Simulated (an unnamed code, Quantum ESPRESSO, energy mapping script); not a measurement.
**CrTe in the zinc-blende structure: exchange couplings from total energies**

Aim: the exchange couplings of CrTe in the zinc-blende structure from the energies of a few collinear orders, and the ordering temperature that they give.

Program: Quantum ESPRESSO 7.5. Level of theory: PBE with U = 3.85 eV on Cr d, ortho-atomic projectors; plane waves, U on orthogonalised atomic orbitals unless named otherwise, collinear spin, no spin–orbit coupling. Results are calculated unless marked as measured.

### Step 1. The starting structure

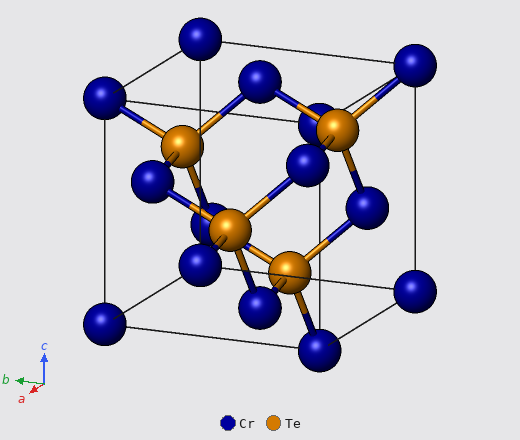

Start, viewed from a free direction; chromium blue, tellurium orange. This picture shows the conventional cell, with its axes. Bonds to atoms that aren't drawn are left out. Some periodic images of atoms are drawn too.

This cell was built for the study (zincblende prototype, lattice guessed from radii), not taken from an experiment; the compound need not form in this structure.

The cell was relaxed beforehand in the unnamed code under PBEsol with U = 3.68 eV on Cr d, ortho-atomic projectors, from parallel moments.

A Hubbard U penalises fractional filling of the shell. It raises the cost of virtual hops to the neighbours, so couplings that rest on such hops usually weaken. These runs use Quantum ESPRESSO.

### Step 2. Run 1 (parallel; cell A, 4 atoms)

The parallel order is the zero of energy for this cell and mesh.

The potential files are PseudoDojo's for PBE; pw.x takes the functional from them.

pw.in reads:

```
&control
  calculation = 'scf'
  prefix = 'pw'
  outdir = './tmp/'
  pseudo_dir = './pseudo/'
  verbosity = 'low'
/
&system
  ibrav = 0
  nat = 4
  ntyp = 2
  ecutwfc = 86
  ecutrho = 344
  nbnd = 46
  occupations = 'smearing'
  smearing = 'fd'
  degauss = 0.00367493
  nspin = 2
  starting_magnetization(1) = 0.2143
/
&electrons
  conv_thr = 1.0e-08
  electron_maxstep = 120
  mixing_beta = 0.3
  mixing_mode = 'plain'
/
ATOMIC_SPECIES
  Cr 51.9961 Cr.upf
  Te 127.6000 Te.upf
CELL_PARAMETERS angstrom
  0.00000000 -3.13401183 -3.13401183
  -3.13401183 0.00000000 -3.13401183
  3.13401183 3.13401183 -6.26802366
ATOMIC_POSITIONS crystal
  Cr 0.50000000 0.50000000 0.50000000
  Cr 0.00000000 0.00000000 0.00000000
  Te 0.12500000 0.12500000 0.62500000
  Te 0.62500000 0.62500000 0.12500000
K_POINTS automatic
  8 8 8 0 0 0
HUBBARD {ortho-atomic}
U Cr-3d 3.85
```

The run is started by

```bash
$ OMP_NUM_THREADS=1 mpirun -n 8 pw.x -nk 8 -in pw.in > pw.out
```

The log of the run:

```text
Program PWSCF v.7.5 starts
[...]
unit-cell volume          =     830.9186 (a.u.)^3
     number of atoms/cell      =            4
[...]
number of electrons       =        60.00
     number of Kohn-Sham states=           46
     kinetic-energy cutoff     =      86.0000  Ry
     charge density cutoff     =     344.0000  Ry
     scf convergence threshold =      1.0E-08
[...]
Exchange-correlation= PBE
[...]
Hubbard projectors: ortho-atomic
     Hubbard parameters of DFT+U (Dudarev formulation) in eV:
[...]
atomic species   magnetization
[...]
6 Sym. Ops. (no inversion) found
[...]
number of k points=    65  Fermi-Dirac smearing, width (Ry)=  0.0037
[...]
Number of occupied Hubbard levels =   10.0000
     Atomic wfc used for Hubbard projectors are orthogonalized
[...]
iteration #  1     ecut=    86.00 Ry     beta= 0.30
[...]
Number of occupied Hubbard levels =    9.2857
[...]
total energy              =    -775.13375273 Ry
     estimated scf accuracy    <       0.28035206 Ry
     total magnetization       =     8.00 Bohr mag/cell
     absolute magnetization    =     8.79 Bohr mag/cell
     iteration #  2     ecut=    86.00 Ry     beta= 0.30
[...]
total energy              =    -775.20584303 Ry
     estimated scf accuracy    <       0.05262795 Ry
     total magnetization       =     8.00 Bohr mag/cell
     absolute magnetization    =     9.26 Bohr mag/cell
     iteration #  3     ecut=    86.00 Ry     beta= 0.30
[...]
total energy              =    -775.23885754 Ry
     estimated scf accuracy    <       0.02340708 Ry
     total magnetization       =     8.00 Bohr mag/cell
     absolute magnetization    =     9.31 Bohr mag/cell
     iteration #  4     ecut=    86.00 Ry     beta= 0.30
[...]
total energy              =    -775.24406772 Ry
     estimated scf accuracy    <       0.00087654 Ry
     total magnetization       =     8.00 Bohr mag/cell
     absolute magnetization    =     9.66 Bohr mag/cell
     iteration #  5     ecut=    86.00 Ry     beta= 0.30
[...]
total energy              =    -775.24473675 Ry
     estimated scf accuracy    <       0.00071337 Ry
     total magnetization       =     8.00 Bohr mag/cell
     absolute magnetization    =     9.67 Bohr mag/cell
     iteration #  6     ecut=    86.00 Ry     beta= 0.30
[...]
total energy              =    -775.24502013 Ry
     estimated scf accuracy    <       0.00010325 Ry
     total magnetization       =     8.00 Bohr mag/cell
     absolute magnetization    =     9.76 Bohr mag/cell
     iteration #  7     ecut=    86.00 Ry     beta= 0.30
[...]
total energy              =    -775.24504388 Ry
     estimated scf accuracy    <       0.00002434 Ry
     total magnetization       =     8.00 Bohr mag/cell
     absolute magnetization    =     9.75 Bohr mag/cell
     iteration #  8     ecut=    86.00 Ry     beta= 0.30
[...]
total energy              =    -775.24506295 Ry
     estimated scf accuracy    <       0.00002237 Ry
     total magnetization       =     8.00 Bohr mag/cell
     absolute magnetization    =     9.76 Bohr mag/cell
     iteration #  9     ecut=    86.00 Ry     beta= 0.30
[...]
total energy              =    -775.24506998 Ry
     estimated scf accuracy    <       0.00000192 Ry
     total magnetization       =     8.00 Bohr mag/cell
     absolute magnetization    =     9.77 Bohr mag/cell
     iteration # 10     ecut=    86.00 Ry     beta= 0.30
[...]
total energy              =    -775.24507077 Ry
     estimated scf accuracy    <       0.00000016 Ry
     total magnetization       =     8.00 Bohr mag/cell
     absolute magnetization    =     9.78 Bohr mag/cell
     iteration # 11     ecut=    86.00 Ry     beta= 0.30
[...]
total energy              =    -775.24507087 Ry
     estimated scf accuracy    <       0.00000002 Ry
     total magnetization       =     8.00 Bohr mag/cell
     absolute magnetization    =     9.78 Bohr mag/cell
     iteration # 12     ecut=    86.00 Ry     beta= 0.30
[...]
Magnetic moment per site  (integrated on atomic sphere of radius R)
     atom   1 (R=0.253)  charge= 12.4495  magn=  3.9204
     atom   2 (R=0.253)  charge= 12.4495  magn=  3.9204
     atom   3 (R=0.253)  charge= 13.1657  magn= -0.3044
     atom   4 (R=0.253)  charge= 13.1657  magn= -0.3044
     End of self-consistent calculation
     =================== HUBBARD OCCUPATIONS ===================
     ------------------------ ATOM    1 ------------------------
     Tr[ns(  1)] (up, down, total) =   4.64776  0.22345  4.87121
     Atomic magnetic moment for atom   1 =   4.42432
     SPIN  1
     eigenvalues:
       0.899  0.899  0.900  0.974  0.974
     eigenvectors (columns):
       0.001  0.000 -0.000  0.308 -0.951
      -0.198 -0.792  0.577  0.001 -0.000
      -0.587  0.568  0.577 -0.001 -0.001
      -0.000  0.001  0.000  0.951  0.308
       0.785  0.224  0.577 -0.000  0.001
     occupation matrix ns (before diag.):
       0.974  0.000  0.000 -0.000 -0.000
       0.000  0.900  0.000  0.000  0.000
       0.000  0.000  0.900 -0.000  0.000
      -0.000  0.000 -0.000  0.974 -0.000
[...]
SPIN  2
     eigenvalues:
[...]
eigenvectors (columns):
[...]
occupation matrix ns (before diag.):
[...]
------------------------ ATOM    2 ------------------------
     Tr[ns(  2)] (up, down, total) =   4.64775  0.22345  4.87120
     Atomic magnetic moment for atom   2 =   4.42431
     SPIN  1
     eigenvalues:
[...]
eigenvectors (columns):
[...]
occupation matrix ns (before diag.):
[...]
SPIN  2
     eigenvalues:
[...]
eigenvectors (columns):
[...]
occupation matrix ns (before diag.):
       0.024 -0.000 -0.000 -0.000  0.000
      -0.000  0.059 -0.000 -0.000 -0.000
      -0.000 -0.000  0.059  0.000 -0.000
      -0.000 -0.000  0.000  0.024 -0.000
       0.000 -0.000 -0.000 -0.000  0.059
     Number of occupied Hubbard levels =    9.7424
     Number of k-points >= 100: set verbosity='high' to print the bands.
     the Fermi energy is     7.2294 ev
!    total energy              =    -775.24507088 Ry
     estimated scf accuracy    <          4.0E-09 Ry
     smearing contrib. (-TS)   =      -0.00133685 Ry
     internal energy E=F+TS    =    -775.24373403 Ry
     The total energy is F=E-TS. E is the sum of the following terms:
     one-electron contribution =    -456.94598095 Ry
     hartree contribution      =     243.96298411 Ry
     xc contribution           =    -151.83213923 Ry
     ewald contribution        =    -410.57934382 Ry
     Hubbard energy            =       0.15074586 Ry
     total magnetization       =     8.00 Bohr mag/cell
     absolute magnetization    =     9.78 Bohr mag/cell
     convergence has been achieved in  12 iterations
=------------------------------------------------------------------------------=
   JOB DONE.
=------------------------------------------------------------------------------=
```

Elapsed: 3.3 min, on 8 MPI ranks of Arm Neoverse V2, shared host; peak memory 2.4 GiB.

Spin moment in the sphere by atom:

| atom | spin moment in the sphere (μB) |
| --- | --- |
| Cr1 | 3.92 |
| Cr2 | 3.92 |
| Te3 | -0.30 |
| Te4 | -0.30 |

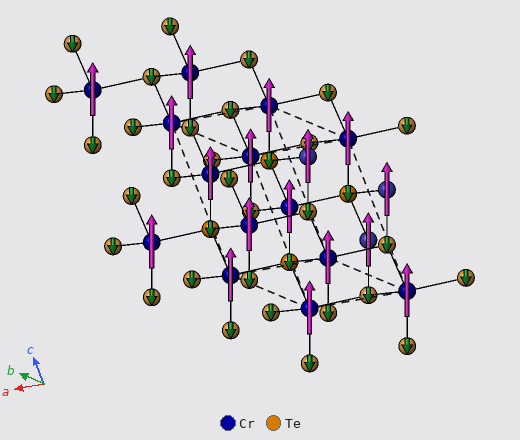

Spin moment in the sphere as arrows, the longest 3.92 μB. Up and down stand for the sign. Arrows give size and sign along the axis of quantisation, drawn up and down the page. Each arrow also spans its atom, so small moments look longer than they are. The two directions have two colours. 1×2×1 cells are drawn. Some periodic images of atoms are drawn too.

The run ends ferromagnetic.

### Step 3. Compensated +− start in cell A (4 atoms)

This order reverses 6 of the 12 neighbours at 4.43 Å and 6 of the 6 neighbours at 6.27 Å, counted for an average magnetic atom.

pw.in, as its differences from that of step 2:

```diff
@@ -10,6 +10,6 @@
   nat = 4
-  ntyp = 2
+  ntyp = 3
   ecutwfc = 86
   ecutrho = 344
-  nbnd = 46
+  nbnd = 42
   occupations = 'smearing'
@@ -19,2 +19,3 @@
   starting_magnetization(1) = 0.2143
+  starting_magnetization(2) = -0.2143
 /
@@ -27,3 +28,4 @@
 ATOMIC_SPECIES
-  Cr 51.9961 Cr.upf
+  Cr1 51.9961 Cr.upf
+  Cr2 51.9961 Cr.upf
   Te 127.6000 Te.upf
@@ -34,4 +36,4 @@
 ATOMIC_POSITIONS crystal
-  Cr 0.50000000 0.50000000 0.50000000
-  Cr 0.00000000 0.00000000 0.00000000
+  Cr1 0.50000000 0.50000000 0.50000000
+  Cr2 0.00000000 0.00000000 0.00000000
   Te 0.12500000 0.12500000 0.62500000
@@ -41,2 +43,3 @@
 HUBBARD {ortho-atomic}
-U Cr-3d 3.85
+U Cr1-3d 3.85
+U Cr2-3d 3.85
```

The log of the run:

```text
[banner, memory and clock lines left out]
Program PWSCF v.7.5 starts
[...]
unit-cell volume          =     830.9186 (a.u.)^3
     number of atoms/cell      =            4
[...]
number of electrons       =        60.00
     number of Kohn-Sham states=           42
     kinetic-energy cutoff     =      86.0000  Ry
     charge density cutoff     =     344.0000  Ry
     scf convergence threshold =      1.0E-08
[...]
Exchange-correlation= PBE
[...]
Hubbard projectors: ortho-atomic
     Hubbard parameters of DFT+U (Dudarev formulation) in eV:
[...]
atomic species   magnetization
[...]
6 Sym. Ops. (no inversion) found
[...]
number of k points=    65  Fermi-Dirac smearing, width (Ry)=  0.0037
[...]
Number of occupied Hubbard levels =   10.0000
     Atomic wfc used for Hubbard projectors are orthogonalized
[...]
iteration #  1     ecut=    86.00 Ry     beta= 0.30
[...]
Number of occupied Hubbard levels =    9.2556
[...]
total energy              =    -775.09830759 Ry
     estimated scf accuracy    <       0.29793716 Ry
     total magnetization       =     0.00 Bohr mag/cell
     absolute magnetization    =     8.55 Bohr mag/cell
     iteration #  2     ecut=    86.00 Ry     beta= 0.30
[...]
total energy              =    -775.17336022 Ry
     estimated scf accuracy    <       0.05691256 Ry
     total magnetization       =     0.00 Bohr mag/cell
     absolute magnetization    =     9.07 Bohr mag/cell
     iteration #  3     ecut=    86.00 Ry     beta= 0.30
[...]
total energy              =    -775.20567404 Ry
     estimated scf accuracy    <       0.02424306 Ry
     total magnetization       =    -0.00 Bohr mag/cell
     absolute magnetization    =     9.09 Bohr mag/cell
[...]
total energy              =    -775.21163340 Ry
[...]
iteration # 12     ecut=    86.00 Ry     beta= 0.30
[...]
total energy              =    -775.21163342 Ry
     estimated scf accuracy    <       0.00000005 Ry
     total magnetization       =     0.00 Bohr mag/cell
     absolute magnetization    =     9.50 Bohr mag/cell
     iteration # 13     ecut=    86.00 Ry     beta= 0.30
[...]
Magnetic moment per site  (integrated on atomic sphere of radius R)
     atom   1 (R=0.253)  charge= 12.4457  magn=  3.9146
     atom   2 (R=0.253)  charge= 12.4456  magn= -3.9146
     atom   3 (R=0.253)  charge= 13.1655  magn= -0.1934
     atom   4 (R=0.253)  charge= 13.1655  magn=  0.1934
     End of self-consistent calculation
     =================== HUBBARD OCCUPATIONS ===================
     ------------------------ ATOM    1 ------------------------
     Tr[ns(  1)] (up, down, total) =   4.63919  0.22059  4.85978
     Atomic magnetic moment for atom   1 =   4.41859
     SPIN  1
     eigenvalues:
       0.876  0.876  0.926  0.980  0.980
     eigenvectors (columns):
       0.014  0.004 -0.000  0.337 -0.941
      -0.193 -0.793  0.577  0.011 -0.002
[...]
occupation matrix ns (before diag.):
[...]
SPIN  2
     eigenvalues:
[...]
eigenvectors (columns):
[...]
occupation matrix ns (before diag.):
[...]
------------------------ ATOM    2 ------------------------
     Tr[ns(  2)] (up, down, total) =   0.22059  4.63917  4.85976
     Atomic magnetic moment for atom   2 =  -4.41858
     SPIN  1
     eigenvalues:
[...]
eigenvectors (columns):
[...]
occupation matrix ns (before diag.):
[...]
SPIN  2
     eigenvalues:
[...]
eigenvectors (columns):
[...]
occupation matrix ns (before diag.):
[...]
-0.000  0.001 -0.001  0.980 -0.000
      -0.001  0.017  0.017 -0.000  0.893
     Number of occupied Hubbard levels =    9.7195
     Number of k-points >= 100: set verbosity='high' to print the bands.
     the Fermi energy is     7.1060 ev
!    total energy              =    -775.21163345 Ry
     estimated scf accuracy    <          6.8E-09 Ry
     smearing contrib. (-TS)   =      -0.00203353 Ry
     internal energy E=F+TS    =    -775.20959992 Ry
     The total energy is F=E-TS. E is the sum of the following terms:
     one-electron contribution =    -456.87132682 Ry
     hartree contribution      =     243.91436489 Ry
     xc contribution           =    -151.82423681 Ry
     ewald contribution        =    -410.57934382 Ry
     Hubbard energy            =       0.15094264 Ry
     total magnetization       =     0.00 Bohr mag/cell
     absolute magnetization    =     9.50 Bohr mag/cell
     convergence has been achieved in  13 iterations
```

Wall time 3 min (8 MPI ranks); peak memory 2.3 GiB.

Spin moment in the sphere by atom:

```csv
atom,spin moment in the sphere (μB)
Cr1,3.91
Cr2,-3.91
Te3,-0.19
Te4,0.19
```

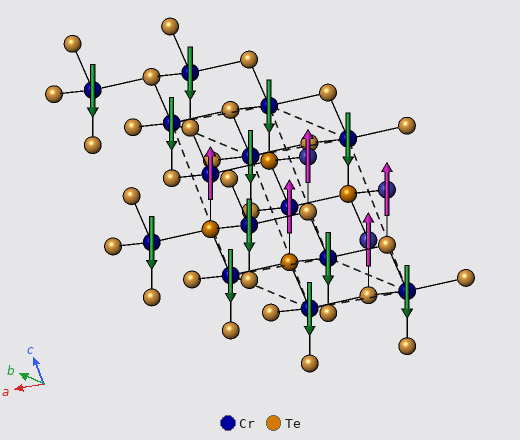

Spin moment in the sphere as arrows, the longest 3.91 μB. Up and down stand for the sign. Arrows give size and sign along the axis of quantisation, drawn up and down the page. The two directions have two colours. 1×2×1 cells are drawn. Some periodic images of atoms are drawn too.

The run ends antiferromagnetic, 229.84 meV a magnetic atom above the parallel order of its cell (energies taken at zero occupation width, not the printed F).

### Step 4. Order 3: parallel, cell B of 4 atoms

The parallel order again, as the reference for this cell.

This run holds the same structure in another cell (c 7.677 → 6.268 Å, α 73.2 → 90.0°, β 73.2 → 90.0°, γ 60.0 → 90.0°).

pw.in reads:

```
&control
  calculation = 'scf'
  prefix = 'pw'
  outdir = './tmp/'
  pseudo_dir = './pseudo/'
  verbosity = 'low'
/
&system
  ibrav = 0
  nat = 4
  ntyp = 2
  ecutwfc = 86
  ecutrho = 344
  nbnd = 46
  occupations = 'smearing'
  smearing = 'fd'
  degauss = 0.00367493
  nspin = 2
  starting_magnetization(1) = 0.2143
/
&electrons
  conv_thr = 1.0e-08
  electron_maxstep = 120
  mixing_beta = 0.3
  mixing_mode = 'plain'
/
ATOMIC_SPECIES
  Cr 51.9961 Cr.upf
  Te 127.6000 Te.upf
CELL_PARAMETERS angstrom
  0.00000000 -3.13401183 -3.13401183
  0.00000000 3.13401183 -3.13401183
  6.26802366 0.00000000 0.00000000
ATOMIC_POSITIONS crystal
  Cr 0.50000000 0.50000000 0.50000000
  Cr 0.00000000 0.00000000 0.00000000
  Te 0.00000000 0.50000000 0.75000000
  Te 0.50000000 0.00000000 0.25000000
K_POINTS automatic
  7 7 5 0 0 0
HUBBARD {ortho-atomic}
U Cr-3d 3.85
```

The log of the run:

```text
[banner, memory and clock lines left out]
Program PWSCF v.7.5 starts
[...]
unit-cell volume          =     830.9186 (a.u.)^3
     number of atoms/cell      =            4
[...]
number of electrons       =        60.00
     number of Kohn-Sham states=           46
     kinetic-energy cutoff     =      86.0000  Ry
     charge density cutoff     =     344.0000  Ry
[...]
The total energy is F=E-TS. E is the sum of the following terms:
     one-electron contribution =    -456.94832466 Ry
     hartree contribution      =     243.96550395 Ry
     xc contribution           =    -151.83235400 Ry
     ewald contribution        =    -410.57934382 Ry
     Hubbard energy            =       0.15076495 Ry
     total magnetization       =     8.00 Bohr mag/cell
     absolute magnetization    =     9.77 Bohr mag/cell
     convergence has been achieved in  12 iterations
[key lines of the parts left out:]
!    total energy              =    -775.24521024 Ry
the Fermi energy is     7.2416 ev
```

Wall time 76 s (8 MPI ranks); peak memory 1.7 GiB; 10 min of CPU time.

The run ends ferromagnetic. For each magnetic atom its energy differs from the parallel run of the first cell by -0.54 meV, an error that one common reference would have brought in.

### Step 5. Compensated +− start in cell B (4 atoms)

This order reverses 8 of the 12 neighbours at 4.43 Å and 0 of the 6 neighbours at 6.27 Å, counted for an average magnetic atom.

pw.in, as its differences from that of step 4:

```diff
@@ -10,6 +10,6 @@
   nat = 4
-  ntyp = 2
+  ntyp = 3
   ecutwfc = 86
   ecutrho = 344
-  nbnd = 46
+  nbnd = 42
   occupations = 'smearing'
@@ -19,2 +19,3 @@
   starting_magnetization(1) = 0.2143
+  starting_magnetization(2) = -0.2143
 /
@@ -27,3 +28,4 @@
 ATOMIC_SPECIES
-  Cr 51.9961 Cr.upf
+  Cr1 51.9961 Cr.upf
+  Cr2 51.9961 Cr.upf
   Te 127.6000 Te.upf
@@ -34,4 +36,4 @@
 ATOMIC_POSITIONS crystal
-  Cr 0.50000000 0.50000000 0.50000000
-  Cr 0.00000000 0.00000000 0.00000000
+  Cr1 0.50000000 0.50000000 0.50000000
+  Cr2 0.00000000 0.00000000 0.00000000
   Te 0.00000000 0.50000000 0.75000000
@@ -41,2 +43,3 @@
 HUBBARD {ortho-atomic}
-U Cr-3d 3.85
+U Cr1-3d 3.85
+U Cr2-3d 3.85
```

The log of the run:

```text
[banner, memory and clock lines left out]
Program PWSCF v.7.5 starts
[...]
unit-cell volume          =     830.9186 (a.u.)^3
     number of atoms/cell      =            4
[...]
number of electrons       =        60.00
     number of Kohn-Sham states=           42
     kinetic-energy cutoff     =      86.0000  Ry
     charge density cutoff     =     344.0000  Ry
[...]
The total energy is F=E-TS. E is the sum of the following terms:
     one-electron contribution =    -456.87053079 Ry
     hartree contribution      =     243.92514064 Ry
     xc contribution           =    -151.82321957 Ry
     ewald contribution        =    -410.57934382 Ry
     Hubbard energy            =       0.15041113 Ry
     total magnetization       =     0.00 Bohr mag/cell
     absolute magnetization    =     9.28 Bohr mag/cell
     convergence has been achieved in  13 iterations
[key lines of the parts left out:]
!    total energy              =    -775.19965261 Ry
the Fermi energy is     7.1079 ev
```

It took 73 s on 8 MPI ranks; peak memory 1.7 GiB.

The run ends antiferromagnetic, 312.14 meV a magnetic atom above the parallel order of its cell (energies taken at zero occupation width, not the printed F).

(Part 1 of 2 ends here.)

[Logs and program files are shortened in this print: banners, set-up blocks, solver, clock and traceback lines can be left out without a mark of their own.]

[Logs are printed without paths, hosts, clocks, repeated set-up lines and the standing remarks that a program may print on its own settings, such as how far it seeks lower states.]

[Hosts, paths, dates, database ids (printed as entryN), source tags and the programs' standing remarks are cut or masked in the printed files.]

[Where a cell is said to come from a database of computed structures, the database is the Materials Project.]
